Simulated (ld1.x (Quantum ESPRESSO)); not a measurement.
# Niobium: generating and testing a TM potential

Do these settings give a usable potential? It is generated, then checked for transferability, scattering, ghosts and hardness.

Program: ld1.x (Quantum ESPRESSO) 7.5. Reference atom: LDA (PW92), scalar-relativistic, spherical and spin-unpolarised. All values are calculated.

### 1 The design

Typed settings, in words:

```
element                 : niobium (Nb, Z = 41)
type                    : norm-conserving Troullier–Martins (Kleinman–Bylander form)
frozen core             : [Kr]
valence charge          : 5
reference configuration : 4d4 5s1 5p0
partial waves           : 5s (bound): rc 2.85 bohr; 5p (bound, empty): rc 4.20 bohr; 4d (bound): rc 1.60 bohr; 4f channel at 0.15 Ry: rc 3.80 bohr
local potential         : all-electron potential smoothed inside 1.55 bohr (lloc = -1)
core correction         : Bessel-smoothed model core, default radius (core density twice the valence density)
```

### 2 Generating the potential

The input, Nb.in:

```
 &input
   title='Nb', zed=41., rel=1, dft='PW', iswitch=3,
   config='[Kr] 4d4 4f-2 5s1 5p0',
   nld=4, rlderiv=4.55, eminld=-2.0, emaxld=5.0, deld=0.02
 /
 &inputp
   pseudotype=2, tm=.true., lloc=-1, rcloc=1.55,
   nlcc=.true., new_core_ps=.true.,
   file_pseudopw='Nb.UPF', file_wfcaegen='ae.wfc', file_wfcncgen='nc.wfc', file_beta='beta', file_chi='chi'
 /
4
5S  1  0   1.00   0.00  2.85  2.85  0.0
5P  2  1   0.00   0.00  4.20  4.20  0.0
4D  3  2   4.00   0.00  1.60  1.60  0.0
4F  4  3  -2.00   0.15  3.80  3.80  0.0
 &test
   configts(1)='4d4 5s1 5p0'
 /
```

On the command line:

```
$ ld1.x < Nb.in > Nb.out
```

What the program wrote to Nb.out (without the banner and most projector matrices):

```text
     Program LD1 v.7.5
     --------------------------- All-electron run ----------------------------

     Nb
     scalar relativistic calculation

     atomic number is 41.00
     dft =PW   lsd =0 sic =0 latt =0  beta=0.20 tr2=1.0E-14
     Exchange-correlation= PW
                           (   1   4   0   0   0   0   0)
     mesh =1227 r(mesh) = 100.62774 a.u. xmin = -7.00 dx = 0.01250
     1 Ry =  13.60569312 eV, c = 137.03599908

     n l     nl                  e(Ry)          e(Ha)          e(eV)
     1 0     1S 1( 2.00)     -1380.4395      -690.2197    -18781.8356
     2 0     2S 1( 2.00)      -193.1360       -96.5680     -2627.7485
     2 1     2P 1( 6.00)      -172.5887       -86.2943     -2348.1887
     3 0     3S 1( 2.00)       -32.1809       -16.0905      -437.8437
     3 1     3P 1( 6.00)       -25.4651       -12.7326      -346.4706
     4 0     4S 1( 2.00)        -4.2970        -2.1485       -58.4637
     4 1     4P 1( 6.00)        -2.5439        -1.2719       -34.6115
     3 2     3D 1(10.00)       -14.4491        -7.2245      -196.5896
     4 2     4D 1( 4.00)        -0.2358        -0.1179        -3.2076
     5 0     5S 1( 1.00)        -0.3083        -0.1542        -4.1949
     5 1     5P 1( 0.00)        -0.0897        -0.0449        -1.2207

     final scf error:  2.6E-15 reached in  32 iterations

     Etot =   -7631.091569 Ry,   -3815.545785 Ha, -103826.290084 eV

     Ekin =    7854.867371 Ry,    3927.433686 Ha,  106870.914974 eV
     Encl =  -18393.086457 Ry,   -9196.543228 Ha, -250250.689916 eV
     Eh   =    3136.226939 Ry,    1568.113470 Ha,   42670.541300 eV
     Exc  =    -229.099423 Ry,    -114.549711 Ha,   -3117.056441 eV

     normalization and overlap integrals

     s(1S/1S) =  1.000000  <r> =   0.0361  <r2> =    0.0018  r(max) =   0.0235
     s(2S/2S) =  1.000000  <r> =   0.1582  <r2> =    0.0295  r(max) =   0.1335
     s(2P/2P) =  1.000000  <r> =   0.1378  <r2> =    0.0232  r(max) =   0.1066
     s(3S/3S) =  1.000000  <r> =   0.4441  <r2> =    0.2261  r(max) =   0.3961
     s(3P/3P) =  1.000000  <r> =   0.4465  <r2> =    0.2322  r(max) =   0.3912
     s(4S/4S) =  1.000000  <r> =   1.1576  <r2> =    1.5219  r(max) =   1.0242
     s(4P/4P) =  1.000000  <r> =   1.3025  <r2> =    1.9520  r(max) =   1.1179
     s(3D/3D) =  1.000000  <r> =   0.4333  <r2> =    0.2265  r(max) =   0.3325
     s(4D/4D) =  1.000000  <r> =   2.2161  <r2> =    6.2603  r(max) =   1.5090
     s(5S/5S) =  1.000000  <r> =   3.6832  <r2> =   15.5822  r(max) =   3.0387
     s(5P/5P) =  1.000000  <r> =   5.2701  <r2> =   32.5743  r(max) =   4.2056

     ------------------------ End of All-electron run ------------------------

     --------------------- Generating NC pseudopotential ---------------------

      Generating local potential from pseudized AE potential:
      Matching radius rcloc =   1.5500

      Local pseudo, rcloc= 1.547 Estimated cut-off energy=    10.42 Ry

      Computing core charge for nlcc:

       r > 1.65 : true rho core
      Core charge pseudized with two Bessel functions
      Integrated core pseudo-charge :  11.43

      Wfc   5S  rcut= 2.819  Using Troullier-Martins method

      Wfc   5P  rcut= 4.206  Using Troullier-Martins method

      Wfc   4D  rcut= 1.586  Using Troullier-Martins method

      Wfc   4F  rcut= 3.805  Using Troullier-Martins method

     ------------------- End of pseudopotential generation -------------------

     [... the all-electron block is printed once more ...]


     Computing logarithmic derivative in   4.56171
     Computing logarithmic derivative in   4.56171
     Computing the partial wave expansion
     R is outside the sphere for l=    0 j= 0.00
     R is outside the sphere for l=    1 j= 0.00
     R is outside the sphere for l=    2 j= 0.00
     R is outside the sphere for l=    3 j= 0.00

     ---------------------- Testing the pseudopotential ----------------------

     Nb
     scalar relativistic calculation

     atomic number is 41.00   valence charge is  5.00
     dft =PW   lsd =0 sic =0 latt =0  beta=0.20 tr2=1.0E-14
     mesh =1227 r(mesh) = 100.62774 xmin = -7.00 dx = 0.01250

     n l     nl             e AE (Ry)        e PS (Ry)    De AE-PS (Ry)
     3 2     4D   1( 4.00)       -0.23575       -0.23574       -0.00001
     1 0     5S   1( 1.00)       -0.30832       -0.30832        0.00000
     2 1     5P   1( 0.00)       -0.08972       -0.08972        0.00000

     eps = 2.1E-16  iter =  4

     Etot =   -7631.091569 Ry,   -3815.545785 Ha, -103826.290084 eV
     Etotps =   -26.027493 Ry,     -13.013746 Ha,    -354.122079 eV

     Ekin =      12.128500 Ry,       6.064250 Ha,     165.016645 eV
     Encl =     -27.740303 Ry,     -13.870151 Ha,    -377.426044 eV
     Ehrt =       9.204032 Ry,       4.602016 Ha,     125.227234 eV
     Ecxc =     -20.297970 Ry,     -10.148985 Ha,    -276.167955 eV
     (Ecc =     -15.944412 Ry,      -7.972206 Ha,    -216.934779 eV)
     Epseu=       0.678249 Ry,       0.339124 Ha,       9.228041 eV

     ---------------------- End of pseudopotential test ----------------------
```

Run time: 2.1 s. Hardware: 1 thread of Neoverse-V1, shared host. This counts the later configuration tests of the new file too.

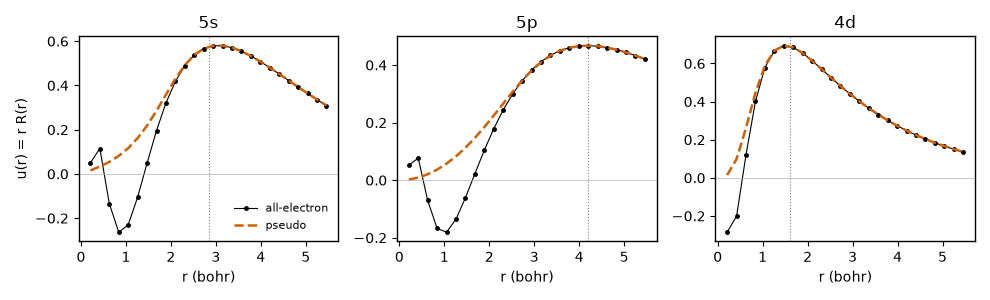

All-electron and pseudo partial waves (5s, 5p, 4d), with the matching radii dotted. The curves join 26 sampled radii, too few to resolve the innermost nodes.

### 3 Configuration tests

The input, Nb.test.in:

```
 &input
   title='Nb', zed=41., rel=1, dft='PW', iswitch=2,
   config='[Kr] 4d4 4f-2 5s1 5p0'
 /
 &test
   file_pseudo='Nb.UPF', nconf=10,
   configts(1)='4d4 5s1 5p0',
   configts(2)='4d4 5s0 5p0',
   configts(3)='4d3 5s0 5p0',
   configts(4)='4d2 5s0 5p0',
   configts(5)='4d4 5s0.5 5p0',
   configts(6)='4d4 5s0 5p1',
   configts(7)='4d4.5 5s0.5 5p0',
   configts(8)='4d3 5s1 5p1',
   configts(9)='4d4 5s1 5p0', lsdts(9)=1,
   configts(10)='4d4 5s0 5p0', lsdts(10)=1
 /
```

On the command line:

```
$ ld1.x < Nb.test.in > Nb.test.out
```

Nb.test.out, the pseudopotential blocks, each with the warnings that came before it:

```text
     ---------------------- Testing the pseudopotential ----------------------

     Nb
     scalar relativistic calculation

     atomic number is 41.00   valence charge is  5.00
     dft =PW   lsd =0 sic =0 latt =0  beta=0.20 tr2=1.0E-14
     mesh =1227 r(mesh) = 100.62774 xmin = -7.00 dx = 0.01250

     n l     nl             e AE (Ry)        e PS (Ry)    De AE-PS (Ry)
     3 2     4D   1( 4.00)       -0.23575       -0.23574       -0.00001
     1 0     5S   1( 1.00)       -0.30832       -0.30832        0.00000
     2 1     5P   1( 0.00)       -0.08972       -0.08972        0.00000

     eps = 1.0E-15  iter =  4

     Etot =   -7631.091569 Ry,   -3815.545785 Ha, -103826.290084 eV
     Etotps =   -26.027493 Ry,     -13.013746 Ha,    -354.122080 eV

     Ekin =      12.128499 Ry,       6.064250 Ha,     165.016641 eV
     Encl =     -27.740302 Ry,     -13.870151 Ha,    -377.426041 eV
     Ehrt =       9.204032 Ry,       4.602016 Ha,     125.227233 eV
     Ecxc =     -20.297970 Ry,     -10.148985 Ha,    -276.167954 eV
     (Ecc =     -15.944412 Ry,      -7.972206 Ha,    -216.934779 eV)
     Epseu=       0.678249 Ry,       0.339124 Ha,       9.228041 eV

     ---------------------- End of pseudopotential test ----------------------

     ---------------------- Testing the pseudopotential ----------------------

     Nb
     [...]
     n l     nl             e AE (Ry)        e PS (Ry)    De AE-PS (Ry)
     3 2     4D   1( 4.00)       -0.70169       -0.69989       -0.00180
     1 0     5S   1( 0.00)       -0.71483       -0.71710        0.00227
     2 1     5P   1( 0.00)       -0.43445       -0.43670        0.00225

     eps = 3.6E-15  iter =  8

     Etot =   -7630.583798 Ry,   -3815.291899 Ha, -103819.381499 eV
     Etotps =   -25.518661 Ry,     -12.759331 Ha,    -347.199074 eV
     dEtot_ae =       0.507772 Ry
     dEtot_ps =       0.508832 Ry,   Delta E=      -0.001060 Ry

     [...]
     ---------------------- End of pseudopotential test ----------------------

     Warning: n=2, l=1 expected 0 nodes, found 1
     ---------------------- Testing the pseudopotential ----------------------

     Nb
     [...]
     n l     nl             e AE (Ry)        e PS (Ry)    De AE-PS (Ry)
     3 2     4D   1( 3.00)       -1.42025       -1.43144        0.01119  !
     1 0     5S   1( 0.00)       -1.26362       -1.26824        0.00463
     2 1     5P   1( 0.00)       -0.90638       -0.90638        0.00000

     eps = 6.8E-16  iter =  7

     Etot =   -7629.534689 Ry,   -3814.767344 Ha, -103805.107646 eV
     Etotps =   -24.466583 Ry,     -12.233291 Ha,    -332.884816 eV
     dEtot_ae =       1.556880 Ry
     dEtot_ps =       1.560910 Ry,   Delta E=      -0.004030 Ry

     [...]
     ---------------------- End of pseudopotential test ----------------------

     Warning: n=1, l=0 expected 0 nodes, found 1
     ---------------------- Testing the pseudopotential ----------------------

     Nb
     [...]
     n l     nl             e AE (Ry)        e PS (Ry)    De AE-PS (Ry)
     3 2     4D   1( 2.00)       -2.26320       -2.31091        0.04771  !
     1 0     5S   1( 0.00)       -1.89119       -1.89119        0.00000
     2 1     5P   1( 0.00)       -1.46184       -1.46184        0.00000

     eps = 9.3E-17  iter =  7

     Etot =   -7627.702050 Ry,   -3813.851025 Ha, -103780.173321 eV
     Etotps =   -22.606592 Ry,     -11.303296 Ha,    -307.578356 eV
     dEtot_ae =       3.389520 Ry
     dEtot_ps =       3.420901 Ry,   Delta E=      -0.031381 Ry

     [...]
     ---------------------- End of pseudopotential test ----------------------

     ---------------------- Testing the pseudopotential ----------------------

     Nb
     [...]
     n l     nl             e AE (Ry)        e PS (Ry)    De AE-PS (Ry)
     3 2     4D   1( 4.00)       -0.45889       -0.45793       -0.00095
     1 0     5S   1( 0.50)       -0.50600       -0.50688        0.00088
     2 1     5P   1( 0.00)       -0.25592       -0.25668        0.00075

     eps = 1.8E-16  iter =  7

     Etot =   -7630.888630 Ry,   -3815.444315 Ha, -103823.528961 eV
     Etotps =   -25.824301 Ry,     -12.912151 Ha,    -351.357516 eV
     dEtot_ae =       0.202939 Ry
     dEtot_ps =       0.203192 Ry,   Delta E=      -0.000253 Ry

     [...]
     ---------------------- End of pseudopotential test ----------------------

     ---------------------- Testing the pseudopotential ----------------------

     Nb
     [...]
     n l     nl             e AE (Ry)        e PS (Ry)    De AE-PS (Ry)
     3 2     4D   1( 4.00)       -0.31909       -0.31879       -0.00030
     1 0     5S   1( 0.00)       -0.36895       -0.36933        0.00038
     2 1     5P   1( 1.00)       -0.13876       -0.13889        0.00012

     eps = 7.3E-15  iter = 12

     Etot =   -7630.867760 Ry,   -3815.433880 Ha, -103823.245010 eV
     Etotps =   -25.803518 Ry,     -12.901759 Ha,    -351.074752 eV
     dEtot_ae =       0.223809 Ry
     dEtot_ps =       0.223974 Ry,   Delta E=      -0.000166 Ry

     [...]
     ---------------------- End of pseudopotential test ----------------------

     ---------------------- Testing the pseudopotential ----------------------

     Nb
     [...]
     n l     nl             e AE (Ry)        e PS (Ry)    De AE-PS (Ry)
     3 2     4D   1( 4.50)       -0.19055       -0.18950       -0.00105
     1 0     5S   1( 0.50)       -0.28849       -0.29036        0.00187
     2 1     5P   1( 0.00)       -0.08024       -0.08159        0.00135

     eps = 3.0E-15  iter =  9

     Etot =   -7631.048792 Ry,   -3815.524396 Ha, -103825.708076 eV
     Etotps =   -25.983862 Ry,     -12.991931 Ha,    -353.528448 eV
     dEtot_ae =       0.042777 Ry
     dEtot_ps =       0.043631 Ry,   Delta E=      -0.000854 Ry

     [...]
     ---------------------- End of pseudopotential test ----------------------

     BEWARE! Errors in PS-KS equations
     ---------------------- Testing the pseudopotential ----------------------

     Nb
     [...]
     n l     nl             e AE (Ry)        e PS (Ry)    De AE-PS (Ry)
     3 2     4D   1( 3.00)       -0.43655       -0.86089        0.42435  !
     1 0     5S   1( 1.00)       -0.41603       -0.79191        0.37588  !
     2 1     5P   1( 1.00)       -0.16098       -0.16098        0.00000

     eps = 8.6E-15  iter = 37

     Etot =   -7630.883955 Ry,   -3815.441977 Ha, -103823.465347 eV
     Etotps =   -25.655910 Ry,     -12.827955 Ha,    -349.066441 eV
     dEtot_ae =       0.207614 Ry
     dEtot_ps =       0.371583 Ry,   Delta E=      -0.163968 Ry

     [...]
     ---------------------- End of pseudopotential test ----------------------

     ---------------------- Testing the pseudopotential ----------------------

     Nb
     [...]
     n l     nl             e AE (Ry)        e PS (Ry)    De AE-PS (Ry)
     3 2     4D   1( 4.00)       -0.28007       -0.27977       -0.00031
     1 0     5S   1( 1.00)       -0.34314       -0.34402        0.00088
     2 1     5P   1( 0.00)       -0.10784       -0.10837        0.00054
     3 2     4D   2( 0.00)       -0.10725       -0.10588       -0.00137
     1 0     5S   2( 0.00)       -0.20441       -0.20270       -0.00172
     2 1     5P   2( 0.00)       -0.03045       -0.02971       -0.00074

     eps = 1.3E-16  iter =  7

     Etot =   -7631.291379 Ry,   -3815.645689 Ha, -103829.008629 eV
     Etotps =   -26.229397 Ry,     -13.114698 Ha,    -356.869120 eV
     dEtot_ae =      -0.199809 Ry
     dEtot_ps =      -0.201904 Ry,   Delta E=       0.002094 Ry

     [...]
     ---------------------- End of pseudopotential test ----------------------

     ---------------------- Testing the pseudopotential ----------------------

     Nb
     [...]
     n l     nl             e AE (Ry)        e PS (Ry)    De AE-PS (Ry)
     3 2     4D   1( 4.00)       -0.75537       -0.75346       -0.00191
     1 0     5S   1( 0.00)       -0.75062       -0.75503        0.00442
     2 1     5P   1( 0.00)       -0.45597       -0.45597        0.00000
     3 2     4D   2( 0.00)       -0.58853       -0.58612       -0.00240
     1 0     5S   2( 0.00)       -0.63174       -0.63163       -0.00011
     2 1     5P   2( 0.00)       -0.37753       -0.37772        0.00019

     eps = 9.8E-18  iter =  7

     Etot =   -7630.747320 Ry,   -3815.373660 Ha, -103821.606336 eV
     Etotps =   -25.682825 Ry,     -12.841413 Ha,    -349.432636 eV
     dEtot_ae =       0.344249 Ry
     dEtot_ps =       0.344668 Ry,   Delta E=      -0.000419 Ry

     [...]
     ---------------------- End of pseudopotential test ----------------------
```

1 test gave no usable energy difference (4d3 5s1 5p1).

Excitation and ionisation energies from 4d4 5s1 5p0, with the error of the potential. Spin-polarised rows fill open shells by Hund's rule and count from the unpolarised reference. A star marks tests that logged a warning.

| valence configuration | charge | ΔE all-electron (eV) | error AE − PS (meV) |
| --- | --- | --- | --- |
| 4d4 5s0 5p0 | +1 | 6.909 | -14 |
| 4d3 5s0 5p0 * | +2 | 21.182 | -55 |
| 4d2 5s0 5p0 * | +3 | 46.117 | -427 |
| 4d4 5s0.5 5p0 | +0.5 | 2.761 | -3.4 |
| 4d4 5s0 5p1 | 0 | 3.045 | -2.3 |
| 4d4.5 5s0.5 5p0 | 0 | 0.582 | -12 |
| 4d4 5s1 5p0 (spin-polarised) | 0 | -2.719 | +28 |
| 4d4 5s0 5p0 (spin-polarised) | +1 | 4.684 | -5.7 |

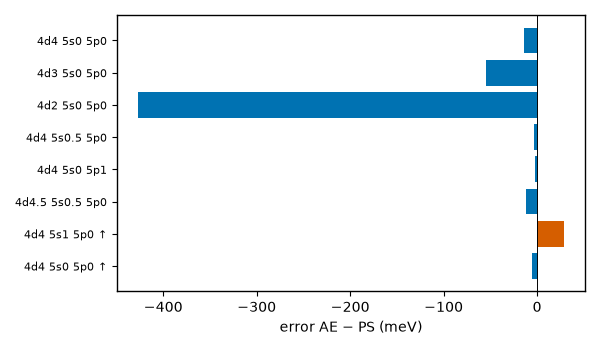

Error of the potential in each test configuration; ↑ marks spin-polarised tests.

### 4 Logarithmic derivatives

Taken from the files of the generation run. The phase is arctan(r·u′/u) with u = r·R, unwrapped, with energies in Ry. A pole is an energy at which the radial function vanishes at the test radius. The pseudo phase is shifted by a multiple of π to meet the all-electron one at the reference energy. Levels narrower than the energy grid can be missing from the poles. The last column is the largest difference on the grid between −1 and +1 Ry.

| channel | radius (bohr) | reference (Ry) | poles AE | poles PS | window around the reference with phases within 0.05 rad (Ry) | largest difference near zero (rad) |
| --- | --- | --- | --- | --- | --- | --- |
| s | 4.56 | -0.31 | -0.01, 2.48 | -0.01, 1.84, 3.71 | below 0.6 | 0.300 |
| p | 4.56 | -0.09 | 0.49, 3.11 | 0.48, 2.61 | below 1.1 | 0.018 |
| d | 4.56 | -0.24 | -0.18, 1.50, 4.34 | -0.18, 1.50, 4.32 | below 2.7 | 0.002 |
| f | 4.56 | 0.15 | 1.36, 3.18 | 1.39, 2.82, 4.41 | below 1.8 | 0.007 |

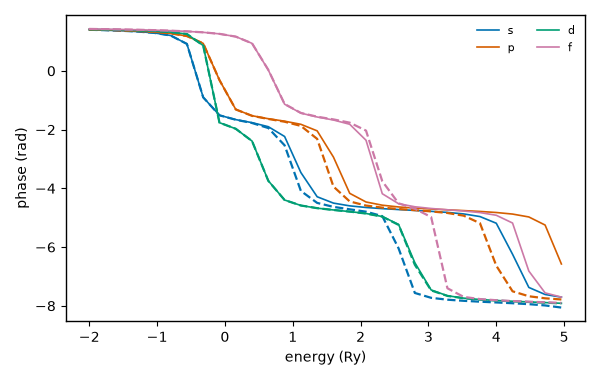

Phases by channel: all-electron solid, pseudo dashed.

### 5 Plane-wave convergence, by spherical Bessel functions

A separate test, outside the generator: the pseudo-atom's Hamiltonian at the reference potential is diagonalised in spherical Bessel functions j_l(qr) that vanish at 20 bohr, with q² up to the cutoff.

All-electron valence levels (Ry): 5s -0.3083, 5p -0.0897, 4d -0.2357. The lowest levels of each channel (Ry) by cutoff; the last column sums, over occupied levels, occupation times the distance from the level at 400 Ry. A positive value at high cutoff is not a bound level.

```
cutoff (Ry)     s #1     s #2     p #1     p #2     d #1    f #1  Σ f·Δε (mRy)
          8  -4.4135  -0.3066  -0.0897   0.0489  -0.0238  0.1044         849.6
         15  -6.5738  -0.3083  -1.3444  -0.0897  -0.1339  0.1044         407.3
         21  -7.1974  -0.3083  -1.8082  -0.0897  -0.2000  0.1044         143.0
         35  -7.4529  -0.3083  -2.1605  -0.0897  -0.2327  0.1044          12.1
         40  -7.4730  -0.3083  -2.1779  -0.0897  -0.2349  0.1044           3.5
         45  -7.4789  -0.3083  -2.1906  -0.0897  -0.2354  0.1044           1.4
         50  -7.4826  -0.3083  -2.1943  -0.0897  -0.2357  0.1044           0.3
         60  -7.4840  -0.3083  -2.1970  -0.0897  -0.2357  0.1044           0.1
        400  -7.4844  -0.3083  -2.1978  -0.0897  -0.2357  0.1044           0.0
```

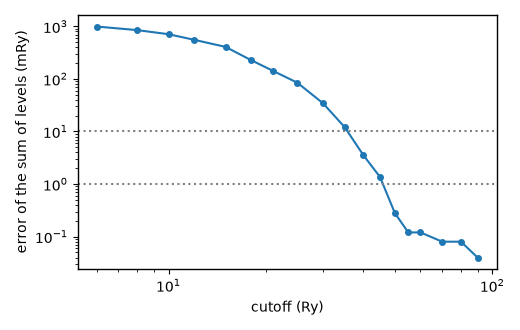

Occupation-weighted error of the valence levels against the cutoff; the dotted lines mark 10 and 1 mRy.

The sum stays within 10 mRy from 40 Ry and within 1 mRy from 50 Ry. The sum leaves out empty levels, which can need more. Ghost test: ghost states, bound below the all-electron valence or empty levels of the same l: s at -101.8 eV, p at -29.9 eV.

### 6 Results

| quantity | value |
| --- | --- |
| cutoffs for 10 and 1 mRy, occupied levels | 40 Ry and 50 Ry |
| bound ghosts | s at -101.83 eV, p at -29.90 eV |
| largest test error (AE − PS), unpolarised tests | -427 meV, for 4d2 5s0 5p0 (one of 3 tests with a warning) (1 test unsolved) |
| largest phase difference near zero energy, channels read | 0.300 rad |

A bound ghost (s, p) makes it unfit for use: electrons can fall into a state that the atom doesn't have. The worst unpolarised test, 4d2 5s0 5p0, is off by 427 meV on 46.1 eV; by total energies transferability rates as poor. That test lies far up in energy; among those under 40 eV, nearer to bonding, the largest error is 55 meV. Of the tests 1 gave no usable energy difference, which is a warning in itself. It counts as of middling hardness, with 40 Ry needed at the looser tolerance. The slowest occupied level is 4d: taken alone it needs 40 Ry to come within 1 mRy, against 10 Ry for 5s. Of the channels read, s scatters worst near zero energy, by up to 0.30 rad. The pseudo curves have a pole with no partner nearby in the atom's: s at 1.84 Ry. At positive energy that is a spurious or a displaced resonance. These are tests on the free atom; a crystal test is still owed.
